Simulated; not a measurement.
# One shape, several levels: KOH (SMILES [OH][K])

Aim: a comparison of 4 runs (B3LYP/STO-3G, r2SCAN/STO-3G, MP2/STO-3G, CCSDT(Q)/STO-3G) of KOH. 

The calculation is run with an electronic-structure code.

62 further runs of the same task are left out: 10 that didn't finish, 52 set aside as unsound or not needed.

## Step 1: The molecule

KOH has 3 atoms, charge 0, and is taken as a singlet. SMILES: `[OH][K]`. The H3–O1 distance was set to 1.909 Å, away from the relaxed value. At this shape a bond of the SMILES string is far longer than usual.

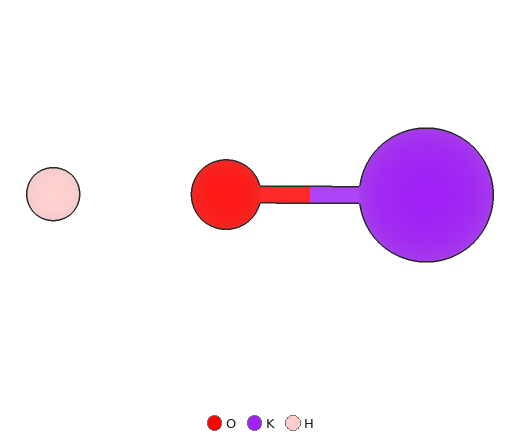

The structure, seen from a chosen angle (oxygen red, potassium purple, hydrogen pink).

## Step 2: The energy at B3LYP/STO-3G (run 1)

input.yaml reads:

```yaml
crystal:
  periodic: [false, false, false]
  atoms:
    - symbol: O
      position_ang: [0.464218, -0.110403, 0.241909]
    - symbol: K
      position_ang: [2.392618, -0.472803, 1.258209]
    - symbol: H
      position_ang: [-1.201800, 0.204000, -0.635700]
basis:
  gaussian:
    orbitals: STO-3G
accuracy: high
total_charge: 0
hamiltonian:
  xc: {name: B3LYP}
```

On the command line:

```console
$ dft run input.yaml --threads 1 --pin off --max-ram 2610MiB --events-out events.jsonl --progress --plain --runs-dir runs
```

The program printed:

```text
Warning: RAYON_NUM_THREADS=1 ignored (pool sized by the plan → 1); use --threads N
Functional definition: B3LYP
  name "B3LYP"
  parameter a0 = 0.2
  parameter ax = 0.72
  parameter ac = 0.81
  exchange = (1 - a0 - ax)*slater_x + ax*b88_x + a0*exact_x
  correlation = (1 - ac)*vwn_rpa_c + ac*lyp_c
379 factors; integrals over basis functions are off by at most 1.7e-7 eV
mean field evaluation 1: about -18177.9914 eV, gradient 3.7e1 eV
mean field evaluation 2: about -18027.6452 eV, gradient 1.2e2 eV
mean field evaluation 4: about -18181.8619 eV, gradient 2.4e1 eV
mean field evaluation 8: about -18184.7762 eV, gradient 4.8e-2 eV
mean field evaluation 16: about -18184.7728 eV, gradient 1.0e-3 eV
mean field evaluation 32: about -18177.2975 eV, gradient 2.0e1 eV
mean field evaluation 64: about -18184.7625 eV, gradient 3.4e-1 eV
mean field -18184.77281683 eV, -668.2780749367 hartree, gradient 8.2e-8 eV, S^2 0.000000; 6 other end points of the search recorded, 0 dependent functions left out
reference -18184.77284465 eV, -668.2780759591 hartree; 14, 14 occupied and 5, 5 virtual orbitals, 379 factors
Total energy: -18184.77284465 eV, -668.2780759591 hartree
```

Wall time 3.6 s (1 thread of Arm Neoverse V1, shared host); peak memory 0.1 GiB.

## Step 3: A single-point energy at r2SCAN/STO-3G (run 2)

input.yaml reads:

```yaml
crystal:
  periodic: [false, false, false]
  atoms:
    - {symbol: O, position_ang: [0.464218, -0.110403, 0.241909]}
    - {symbol: K, position_ang: [2.392618, -0.472803, 1.258209]}
    - {symbol: H, position_ang: [-1.201800, 0.204000, -0.635700]}
basis:
  gaussian:
    orbitals: STO-3G
hamiltonian:
  xc: {name: r2SCAN}
accuracy: high
```

On the command line:

```console
$ dft run input.yaml --threads 1 --pin off --max-ram 2610MiB --events-out events.jsonl --progress --plain --runs-dir runs
```

The program printed:

```text
Warning: RAYON_NUM_THREADS=1 ignored (pool sized by the plan → 1); use --threads N
Functional definition: r2SCAN
  name "r2SCAN"
  parameter k0 = 0.174
  parameter k1 = 0.065
  parameter a1 = 4.9479
  exchange = r2scan_x(k0 = k0, k1 = k1, a1 = a1)
  correlation = r2scan_c
379 factors; integrals over basis functions are off by at most 1.7e-7 eV
mean field evaluation 1: about -18177.9780 eV, gradient 3.4e1 eV
mean field evaluation 2: about -18025.3200 eV, gradient 1.1e2 eV
mean field evaluation 4: about -18177.4634 eV, gradient 3.2e1 eV
mean field evaluation 8: about -18181.2988 eV, gradient 2.3e1 eV
mean field evaluation 16: about -18183.5113 eV, gradient 3.7e-2 eV
mean field evaluation 32: about -18171.8251 eV, gradient 3.1e1 eV
mean field evaluation 64: about -18173.1225 eV, gradient 2.6e1 eV
mean field evaluation 96: about -18183.5094 eV, gradient 1.6e-2 eV
mean field evaluation 128: about -18183.5102 eV, gradient 7.0e-2 eV
mean field evaluation 160: about -18183.5097 eV, gradient 1.2e-1 eV
mean field -18183.51041591 eV, -668.2316825585 hartree, gradient 2.4e-9 eV, S^2 0.000000; 6 other end points of the search recorded, 0 dependent functions left out
reference -18183.51041643 eV, -668.2316825779 hartree; 14, 14 occupied and 5, 5 virtual orbitals, 379 factors
Total energy: -18183.51041643 eV, -668.2316825779 hartree
```

Wall time 61 s (1 thread of Arm Neoverse V1, shared host); peak memory 0.16 GiB.

Run 3 isn't shown in full; the table further down has it.

## Step 4: A single-point energy at CCSDT(Q)/STO-3G (run 4)

molecule.yaml reads:

```yaml
crystal:
  periodic: [false, false, false]
  atoms:
    - {symbol: O, position_ang: [0.464218, -0.110403, 0.241909]}
    - {symbol: K, position_ang: [2.392618, -0.472803, 1.258209]}
    - {symbol: H, position_ang: [-1.201800, 0.204000, -0.635700]}
basis:
  gaussian:
    orbitals: STO-3G
accuracy: high
correlation:
  method: ccsdt_q
  frozen_orbitals: {H: 0, K: 5, O: 1}
scf:
  omitted_lower_state_checks: [cluster_reference, increment]
```

On the command line:

```console
$ dft run molecule.yaml --threads 1 --pin off --max-ram 2610MiB --events-out events.jsonl --progress --plain --runs-dir runs
```

The program printed:

```text
Warning: RAYON_NUM_THREADS=1 ignored (pool sized by the plan → 1); use --threads N
[... 13 lines left out ...]
6 core orbitals not correlated: weight in the atoms' cores, before any rotation towards them, 1.000 or more for the frozen orbitals, at most 0.000 for the correlated occupied ones
[... 65 lines left out ...]
Total energy: -18158.88797451 eV, -667.3268245270 hartree
Checks for a lower state left out: cluster_reference, increment
```

Wall time 0.97 s (1 thread of Arm Neoverse V1, shared host).

## Step 5: Overview of the runs

```csv
run,level,frozen core orbitals,energy (Eh),wall time
1,B3LYP/STO-3G,–,-668.278076,3.6 s
2,r2SCAN/STO-3G,–,-668.231683,61 s
3,MP2/STO-3G,6,-667.259328,0.26 s
4,CCSDT(Q)/STO-3G,6,-667.326825,0.97 s
```

## Step 6: Outcome

| quantity | value |
| --- | --- |
| run 4: total energy | -667.32682 Eh |
| run 4: correlation energy (6 core orbitals frozen) | -158.6 mEh |
| run 4: T1 diagnostic | 0.055 |

In words: Totals of different functionals can't be ranked against each other. In runs 3, 4 the log says that unrestricted orbitals would lower the reference, so the values rest on an unstable closed-shell determinant (other closed-shell runs at this shape may share the fault). In runs 1, 2, 3, 4 the basis is minimal, so the values are rough. All runs together took 65 s, the longest 61 s.
